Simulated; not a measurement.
# Random alloy of the diamond Si-Ge line, x = 0.25 (64 atoms): from LDA to hybrid functionals, part 3 of 4

What does exact exchange change in random alloy of the diamond Si-Ge line, x = 0.25 (64 atoms)?

Kohn-Sham DFT, PBE, PAW (set soft_2), plane waves.

The cell: 48 Si and 16 Ge. The host structure and its lattice constant were typed by rule, without a check against the phase diagram. Sampling is at Γ alone, for a cell whose shortest periodic width is 11 Å.

So far. Step 5 (Functional LDA): Forces differ from the reference by 49 meV/Å r.m.s., 13 % of their size; the pressure by -3.8 GPa and the gap by -0.12 eV. Step 6 (Functional HSE06, support functions): Forces differ from the reference by 23 meV/Å r.m.s., 6.2 % of their size; the pressure by -1.8 GPa and the gap by +0.61 eV. It took 13 min and 11 cycles; the reference's time can't be set against it, since the two runs asked for unlike analyses.

### 7. Functional PBE0

PBE0 mixes in a quarter of exact exchange at all ranges.

This step: Kohn-Sham DFT, PBE0, PAW (set soft_2), plane waves.

Contents of input.yaml:

```yaml
crystal:
  lattice:
    - [11.0835, 0.0, 0.0]
    - [0.0, 11.0835, 0.0]
    - [0.0, 0.0, 11.0835]
  atoms:
    [... the 64 atom lines of step 2 ...]
kpoints:
  mp_grid: { grid: [1, 1, 1] }
hamiltonian:
  xc: pbe0
scf:
  occupations: { method: fermi_dirac, width: 0.025 }
output:
  forces: true
  stress: true
  populations: true
  dos:
    method: { smearing: { sigma: 0.08 } }
    de: 0.1
    projected: { site_lists: { Ge: [Ge], Si: [Si] } }
  eigenvalues: true
```

Started as:

```bash
$ dft run input.yaml --threads 4 --pin off --max-ram 15872MiB --backend cpu --events-out ev --progress --plain --runs-dir out
```

Numbers of over 12 decimals in the logs are rounded to 6 here.

Output:

```text
[...]
Crystal: 64 atoms, lattice volume = 1361.541 Å³
Basis set: ecut = 420 eV, 26745 PW (Γ), exchange–correlation on 150×150×150 points (8 copies of the dense FFT grid, shifted against one another)
Bands: 272, of which v1, the nominal top of the filled ones, is band 208 counted from 1 (207 counted from 0)
Symmetry: 1 space group operations
[...]
k-points: 1
[...]
SCF iter   1: F=—  HF=-99229.789232 eV  |F-HF|=—  |Δ(HF+E_count)|=         —  Δρ=1.76e-3  dr2=6.22e-2  ethr=1.77e-3  ⟨swp⟩=8.0  Hψ=1253  notcnv=0
[...]
SCF iter   4: F=—  HF=-99229.788528 eV  |F-HF|=—  |Δ(HF+E_count)|=   6.26e-4  Δρ=7.86e-5  dr2=5.74e-5  ethr=1.43e-8  ⟨swp⟩=6.0  Hψ=1420  notcnv=0  defer=18
SCF iter   5: F=-99229.788600 eV  HF=-99229.788602 eV  |F-HF|=1.73e-6  |Δ(HF+E_count)|=   7.32e-5  Δρ=2.35e-5  dr2=1.34e-5  ethr=1.38e-8  ⟨swp⟩=4.0  Hψ=664  notcnv=0  defer=18
SCF 1 stopped early in 5 iterations: F = -99229.788600 eV  dr2 = 1.34e-5
[...]
Frozen-core exchange: fock
SCF iter   1: F=—  HF=-99276.123849 eV  |F-HF|=—  |Δ(HF+E_count)|=         —  Δρ=6.44e-3  dr2=2.50e-1  ethr=3.22e-8  ⟨swp⟩=18.0  Hψ=1908  notcnv=0
[...]
SCF iter   7: F=—  HF=-99276.169030 eV  |F-HF|=—  |Δ(HF+E_count)|=   7.93e-3  Δρ=1.85e-4  dr2=8.48e-4  ethr=2.95e-8  ⟨swp⟩=5.0  Hψ=927  notcnv=0
SCF iter   8: F=-99276.168792 eV  HF=-99276.168808 eV  |F-HF|=1.53e-5  |Δ(HF+E_count)|=   2.23e-4  Δρ=3.11e-5  dr2=5.20e-5  ethr=2.95e-8  ⟨swp⟩=4.0  Hψ=634  notcnv=0
SCF 2 stopped early in 8 iterations: F = -99276.168792 eV  dr2 = 5.20e-5
[...]
hybrid outer 1: dexx = +2.553e-1 eV, tail = 4.57e-4 eV
Frozen-core exchange: fock
SCF iter   1: F=—  HF=-99276.170477 eV  |F-HF|=—  |Δ(HF+E_count)|=         —  Δρ=4.86e-5  dr2=3.28e-5  ethr=5.49e-7  ⟨swp⟩=12.0  Hψ=774  notcnv=0
[...]
SCF iter   7: F=—  HF=-99276.170496 eV  |F-HF|=—  |Δ(HF+E_count)|=   1.07e-7  Δρ=6.84e-7  dr2=1.44e-8  ethr=1.55e-12  ⟨swp⟩=6.0  Hψ=852  notcnv=0  defer=12
SCF iter   8: F=-99276.170496 eV  HF=-99276.170496 eV  |F-HF|=9.02e-10  |Δ(HF+E_count)|=   2.97e-9  Δρ=2.22e-7  dr2=4.47e-9  ethr=1.55e-12  ⟨swp⟩=5.0  Hψ=574  notcnv=0
SCF 3 converged in 8 iterations: F = -99276.170496 eV  dr2 = 4.47e-9
[...]
Frozen-core exchange: fock
SCF iter   1: F=—  HF=-99276.170497 eV  |F-HF|=—  |Δ(HF+E_count)|=         —  Δρ=5.59e-7  dr2=4.82e-9  ethr=1.11e-10  ⟨swp⟩=20.0  Hψ=960  notcnv=6
SCF iter   2: F=-99276.170497 eV  HF=-99276.170497 eV  |F-HF|=4.51e-10  |Δ(HF+E_count)|=  4.80e-10  Δρ=1.83e-7  dr2=2.02e-9  ethr=3.23e-12 (applied; sched 1.00e-12)  ⟨swp⟩=3.0  Hψ=670  notcnv=0
SCF 4 converged in 2 iterations: F = -99276.170497 eV  dr2 = 2.02e-9
[...]
Free energy (F): -99276.170497 eV
Frozen-core exchange: fock
[...]
Internal energy: -99276.170497 eV  (E = F + TS)
E sigma→0 (E₀):  -99276.170497 eV
Fermi energy:    6.895533 eV
[...]
Σ components = -99276.170497   (vs F -99276.170497, Δ=-1.46e-11)
--- Forces (eV/Å), atoms counted from 1 ---
  atom   1  Si    -0.72201069     0.73292274    -0.06958422
  atom   2  Si     0.33243115    -0.00875019     0.22655060
  atom   3  Si    -0.29402258     0.64343566    -0.64332070
  atom   4  Si    -0.19820734    -0.42196766     0.84963138
[...]
atom  64  Si    -0.22796046    -0.36701305     0.21530447
  max |Σ_I F_I| component: 7.27e-5 eV/Å
--- Stress (GPa, compression-positive) ---
       -1.746196       0.098129      -0.123309
        0.098129      -1.729500       0.133628
       -0.123309       0.133628      -1.727695
  P = ⅓ Tr σ = -1.7345 GPa (-17.345 kbar)
--- Band table (eV) ---
[...]
--- Löwdin populations: 64 sites ---
  site symbol       q [e]
     0     Si      3.9274
     1     Si      3.9491
     2     Si      3.9463
[...]
63     Si      3.9508
  spilling = 0.005160 (of n_electrons = 416.000000)
```

Wall time 3 min (4 threads of Intel Xeon Platinum 8259CL at 2.50GHz (Skylake/Cascade Lake), shared host); peak memory 3.4 GiB; 11 min of CPU time.

Forces differ from the reference by 24 meV/Å r.m.s., 6.7 % of their size; the pressure by -2.0 GPa and the gap by +1.3 eV. It took 3 min and 23 cycles; the reference's time can't be set against it, since the two runs asked for unlike analyses.

### 8. Functional PBEsol

PBEsol restores the gradient expansion of exchange for slowly varying densities and usually gives shorter bonds in solids than PBE.

This step: Kohn-Sham DFT, PBEsol, PAW (set soft_2), plane waves.

Changes to input.yaml since step 7:

```diff
@@ -10,3 +10,3 @@
 hamiltonian:
-  xc: pbe0
+  xc: pbesol
 scf:
```

Output:

```text
[...]
Crystal: 64 atoms, lattice volume = 1361.541 Å³
Basis set: ecut = 420 eV, 26745 PW (Γ), exchange–correlation on 150×150×150 points (8 copies of the dense FFT grid, shifted against one another)
Bands: 272, of which v1, the nominal top of the filled ones, is band 208 counted from 1 (207 counted from 0)
Symmetry: 1 space group operations
[...]
k-points: 1
[...]
SCF iter   1: F=—  HF=-97878.633442 eV  |F-HF|=—  |Δ(HF+E_count)|=         —  Δρ=1.33e-3  dr2=5.08e-2  ethr=1.77e-3  ⟨swp⟩=7.0  Hψ=1236  notcnv=0  defer=20
[...]
SCF iter   7: F=—  HF=-97878.611201 eV  |F-HF|=—  |Δ(HF+E_count)|=   2.94e-7  Δρ=3.23e-6  dr2=1.56e-7  ethr=2.40e-11  ⟨swp⟩=18.0  Hψ=1630  notcnv=0
SCF iter   8: F=-97878.611201 eV  HF=-97878.611201 eV  |F-HF|=7.28e-10  |Δ(HF+E_count)|=   1.16e-7  Δρ=8.36e-7  dr2=1.16e-8  ethr=2.40e-11  ⟨swp⟩=4.0  Hψ=892  notcnv=0
SCF 1 converged in 8 iterations: F = -97878.611201 eV  dr2 = 1.16e-8
[...]
SCF converged after 8 iterations
Free energy (F): -97878.611201 eV
[...]
Internal energy: -97878.611157 eV  (E = F + TS)
E sigma→0 (E₀):  -97878.611179 eV
Entropy (-TS):   -0.000043 eV (-0.001 meV/atom)
Fermi energy:    6.842710 eV
[...]
Σ components = -97878.611201   (vs F -97878.611201, Δ=0.00e0)
--- Forces (eV/Å), atoms counted from 1 ---
  atom   1  Si    -0.65549901     0.66478756    -0.06680256
  atom   2  Si     0.30013183    -0.00215921     0.20473321
  atom   3  Si    -0.26260415     0.57848976    -0.58584440
  atom   4  Si    -0.17964371    -0.38749303     0.76714783
[...]
atom  64  Si    -0.20781034    -0.32976901     0.20809042
  max |Σ_I F_I| component: 2.51e-6 eV/Å
--- Stress (GPa, compression-positive) ---
       -1.822338       0.092021      -0.115792
        0.092021      -1.800175       0.125313
       -0.115792       0.125313      -1.806250
  P = ⅓ Tr σ = -1.8096 GPa (-18.096 kbar)
--- Band table (eV) ---
[...]
--- Löwdin populations: 64 sites ---
  site symbol       q [e]
     0     Si      3.9215
     1     Si      3.9477
     2     Si      3.9437
[...]
63     Si      3.9514
  spilling = 0.004648 (of n_electrons = 416.000000)
```

Wall time 11 s (4 threads); peak memory 1.5 GiB.

Forces differ from the reference by 31 meV/Å r.m.s., 8.4 % of their size; the pressure by -2.1 GPa and the gap by -0.11 eV.

### 9. Functional B3LYP

B3LYP mixes in a fifth of exact exchange at all ranges, with LYP correlation.

This step: Kohn-Sham DFT, B3LYP, PAW (set soft_2), plane waves.

Changes to input.yaml since step 8:

```diff
@@ -10,3 +10,3 @@
 hamiltonian:
-  xc: pbesol
+  xc: b3lyp
 scf:
```

Output:

```text
[...]
Crystal: 64 atoms, lattice volume = 1361.541 Å³
Basis set: ecut = 420 eV, 26745 PW (Γ), exchange–correlation on 150×150×150 points (8 copies of the dense FFT grid, shifted against one another)
Bands: 272, of which v1, the nominal top of the filled ones, is band 208 counted from 1 (207 counted from 0)
Symmetry: 1 space group operations
[...]
k-points: 1
[...]
SCF iter   1: F=—  HF=-99515.735831 eV  |F-HF|=—  |Δ(HF+E_count)|=         —  Δρ=6.87e-3  dr2=1.04e0  ethr=1.77e-3  ⟨swp⟩=7.0  Hψ=1225  notcnv=0
[...]
SCF iter   4: F=—  HF=-99515.304255 eV  |F-HF|=—  |Δ(HF+E_count)|=   3.20e-3  Δρ=1.70e-4  dr2=4.40e-4  ethr=2.47e-6  ⟨swp⟩=5.0  Hψ=670  notcnv=0  defer=18
SCF iter   5: F=-99515.304309 eV  HF=-99515.304287 eV  |F-HF|=2.22e-5  |Δ(HF+E_count)|=   3.20e-5  Δρ=6.71e-5  dr2=4.79e-5  ethr=1.06e-7  ⟨swp⟩=4.0  Hψ=721  notcnv=0  defer=18
SCF 1 stopped early in 5 iterations: F = -99515.304309 eV  dr2 = 4.79e-5
[...]
Frozen-core exchange: fock
SCF iter   1: F=—  HF=-99574.948578 eV  |F-HF|=—  |Δ(HF+E_count)|=         —  Δρ=5.34e-3  dr2=1.67e-1  ethr=1.15e-7  ⟨swp⟩=20.0  Hψ=1839  notcnv=0
[...]
SCF iter   7: F=—  HF=-99574.971629 eV  |F-HF|=—  |Δ(HF+E_count)|=   3.73e-3  Δρ=1.19e-4  dr2=4.17e-4  ethr=1.61e-8  ⟨swp⟩=6.0  Hψ=946  notcnv=0
SCF iter   8: F=-99574.971541 eV  HF=-99574.971543 eV  |F-HF|=1.38e-6  |Δ(HF+E_count)|=   8.68e-5  Δρ=1.98e-5  dr2=1.11e-5  ethr=1.61e-8  ⟨swp⟩=4.0  Hψ=635  notcnv=0
SCF 2 stopped early in 8 iterations: F = -99574.971541 eV  dr2 = 1.11e-5
[...]
hybrid outer 1: dexx = +1.442e-1 eV, tail = 1.86e-4 eV
Frozen-core exchange: fock
SCF iter   1: F=—  HF=-99574.972474 eV  |F-HF|=—  |Δ(HF+E_count)|=         —  Δρ=3.02e-5  dr2=1.88e-5  ethr=2.24e-7  ⟨swp⟩=19.0  Hψ=833  notcnv=0
[...]
SCF iter   6: F=—  HF=-99574.972480 eV  |F-HF|=—  |Δ(HF+E_count)|=   3.77e-8  Δρ=5.41e-7  dr2=1.35e-8  ethr=2.68e-11  ⟨swp⟩=5.0  Hψ=605  notcnv=0  defer=18
SCF iter   7: F=-99574.972480 eV  HF=-99574.972480 eV  |F-HF|=1.40e-9  |Δ(HF+E_count)|=   4.18e-9  Δρ=1.78e-7  dr2=3.27e-9  ethr=1.71e-12  ⟨swp⟩=5.0  Hψ=696  notcnv=0  defer=18
SCF 3 converged in 7 iterations: F = -99574.972480 eV  dr2 = 3.27e-9
[...]
Free energy (F): -99574.972480 eV
Frozen-core exchange: fock
[...]
Internal energy: -99574.972480 eV  (E = F + TS)
E sigma→0 (E₀):  -99574.972480 eV
Fermi energy:    7.195761 eV
[...]
Σ components = -99574.972480   (vs F -99574.972480, Δ=1.46e-11)
--- Forces (eV/Å), atoms counted from 1 ---
  atom   1  Si    -0.71769889     0.77809663    -0.06272455
  atom   2  Si     0.30865468     0.01103216     0.20982680
  atom   3  Si    -0.27199275     0.66236824    -0.66235711
  atom   4  Si    -0.21530920    -0.44707698     0.87410388
[...]
atom  64  Si    -0.24671774    -0.39565799     0.23347423
  max |Σ_I F_I| component: 1.50e-4 eV/Å
--- Stress (GPa, compression-positive) ---
        0.888175       0.089511      -0.115189
        0.089511       0.903345       0.122927
       -0.115189       0.122927       0.906222
  P = ⅓ Tr σ = 0.8992 GPa (8.992 kbar)
--- Band table (eV) ---
[...]
--- Löwdin populations: 64 sites ---
  site symbol       q [e]
     0     Si      3.9176
     1     Si      3.9420
     2     Si      3.9391
[...]
63     Si      3.9436
  spilling = 0.005661 (of n_electrons = 416.000000)
```

Wall time 3.1 min (4 threads); peak memory 3.4 GiB.

Forces differ from the reference by 22 meV/Å r.m.s., 5.9 % of their size; the pressure by +0.59 GPa and the gap by +1.2 eV. It took 3.1 min and 20 cycles; the reference's time can't be set against it, since the two runs asked for unlike analyses.

### 10. A changed input

A doubtful change is made on purpose, to see how the program answers.

This step: Kohn-Sham DFT, PBE, PAW (set soft_2), localised support functions (medium).

input.yaml, the sections that differ from step 9:

```yaml
hamiltonian:
  xc: pbe
scf:
  occupations: { method: fermi_dirac, width: 0.025 }
  eigensolver: { kind: { support_functions: { accuracy: medium, spacing: 0.45 } } }
  max_iter: 100
output:
  forces: true
# crystal, kpoints: as in step 9
```

Output:

```text
[...]
Crystal: 64 atoms, lattice volume = 1361.541 Å³
Basis set: ecut = 420 eV, 26745 PW (Γ), exchange–correlation on 150×150×150 points (8 copies of the dense FFT grid, shifted against one another)
Bands: 250, of which v1, the nominal top of the filled ones, is band 208 counted from 1 (207 counted from 0)
Symmetry: 1 space group operations
k-points: 1
[...]
SCF iter   1: F=—  HF=-99208.286639 eV  |F-HF|=—  |Δ(HF+E_count)|=         —  Δρ=3.78e-2  dr2=1.86e1  ethr=1.00e-1
[...]
SCF iter  10: F=-99220.026709 eV  HF=-99220.026710 eV  |F-HF|=6.71e-7  |Δ(HF+E_count)|=   9.61e-4  Δρ=7.33e-6  dr2=1.03e-6  ethr=1.31e-9
SCF 1 converged in 10 iterations: F = -99220.035271 eV  dr2 = 1.03e-6
[...]
SCF converged after 10 iterations
[...]
Free energy (F): -99220.035271 eV
[...]
Internal energy: -99220.035265 eV  (E = F + TS)
E sigma→0 (E₀):  -99220.035268 eV
Entropy (-TS):   -0.000006 eV (-0.000 meV/atom)
Fermi energy:    6.957349 eV
[...]
--- Forces (eV/Å), atoms counted from 1 ---
  atom   1  Si    -0.68027075     0.75245557    -0.06333688
  atom   2  Si     0.28415925     0.03718347     0.17897674
  atom   3  Si    -0.23922495     0.63205970    -0.63467164
  atom   4  Si    -0.21455692    -0.43733182     0.81507022
  atom   5  Ge    -0.27375576     0.20750720    -0.36908108
  atom   6  Si     0.61244169     0.52809631     0.62701794
  atom   7  Si     0.24613975    -0.00802246     0.15450890
  atom   8  Si    -0.40544017    -0.52647985    -0.11008732
  atom   9  Ge    -0.41973101    -0.23307702    -0.06252473
  atom  10  Ge     0.82075929     1.24682466     0.36602074
  atom  11  Si    -0.01296067     0.14683070     0.59841653
  atom  12  Si     0.10255983     0.17070132    -0.13011242
  atom  13  Ge     0.52276258     0.01746430    -0.03332485
  atom  14  Si     0.26064346     0.49176009     0.29427180
[...]
atom  63  Si     0.19432880     0.14514864    -0.12097885
  atom  64  Si    -0.25767410    -0.37912853     0.25104029
  max |Σ_I F_I| component: 1.11e0 eV/Å
--- Band table (eV) ---
[...]
```

Wall time 43 s (4 threads); peak memory 1.7 GiB.

The program notes that the forces don't sum to zero within tolerance and the grid leaves an egg-box force.

The SCF closed, but on a changed input, so its numbers are not taken as the system's.

The fault in the input: a grid far too coarse (support_functions.accuracy = "medium" and support_functions.spacing = 0.45). The fix is to leave the spacing at the level's default.

Against the plane-wave single point:

| Item | Value |
| --- | --- |
| r.m.s. difference of force components | 203.5 meV/Å |
| longest difference of force vectors | 976.2 meV/Å |
| force difference over r.m.s. force | 55.96 % |
| energy difference | 153.9 meV/atom |
| gap difference | -0.0035 eV |

### 11. All settings compared

Each row is set against the plane-wave reference (Kohn-Sham DFT, PBE, PAW (set soft_2), plane waves; r.m.s. force component 0.364 eV/Å). Times are for 4 threads of Intel Xeon Platinum 8259CL at 2.50GHz (Skylake/Cascade Lake), shared host. The reference's time includes grids, which some other runs skip.

| run | Δ force, r.m.s. (meV/Å) | share of r.m.s. force (%) | Δ pressure (GPa) | Δ gap (eV) | cycles | time | host memory (GiB) |
| --- | --- | --- | --- | --- | --- | --- | --- |
| reference | - | - | - | - | 8 | 15 s | 1.4 |
| functional HSE06 | 22.7 | 6.23 | -1.84 | 0.607 | 20 | 2.7 min | 3.4 |
| functional r2SCAN (500 eV) | 28.7 | 7.91 | -1.84 | 0.197 | 8 | 33 s | 3.2 |
| functional LDA | 48.6 | 13.4 | -3.81 | -0.117 | 8 | 9.4 s | 1.3 |
| functional HSE06, support functions | 22.6 | 6.20 | -1.84 | 0.607 | 11 | 13 min | 9.9 |
| functional PBE0 | 24.5 | 6.73 | -2.04 | 1.29 | 23 | 3 min | 3.4 |
| functional PBEsol | 30.5 | 8.40 | -2.12 | -0.114 | 8 | 11 s | 1.5 |
| functional B3LYP | 21.5 | 5.91 | 0.593 | 1.23 | 20 | 3.1 min | 3.4 |

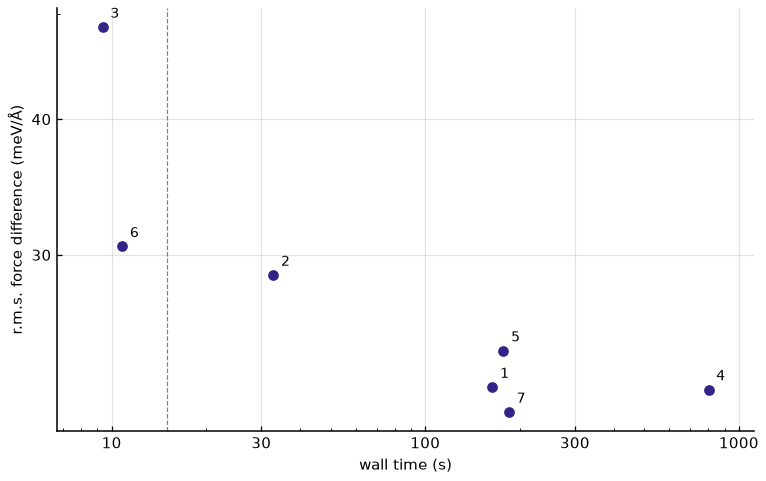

Force difference from the reference against wall time; the dashed line marks the reference's time. Points: 1 functional HSE06; 2 functional r2SCAN (500 eV); 3 functional LDA; 4 functional HSE06, support functions; 5 functional PBE0; 6 functional PBEsol; 7 functional B3LYP.

(Continued in part 4 of 4.)

[Logs are printed without paths, hosts, clocks, repeated set-up lines and the standing remarks that a program may print on its own settings, such as how far it seeks lower states.]

[Hosts, paths, dates, database ids (printed as entryN), source tags and the programs' standing remarks are cut or masked in the printed files.]
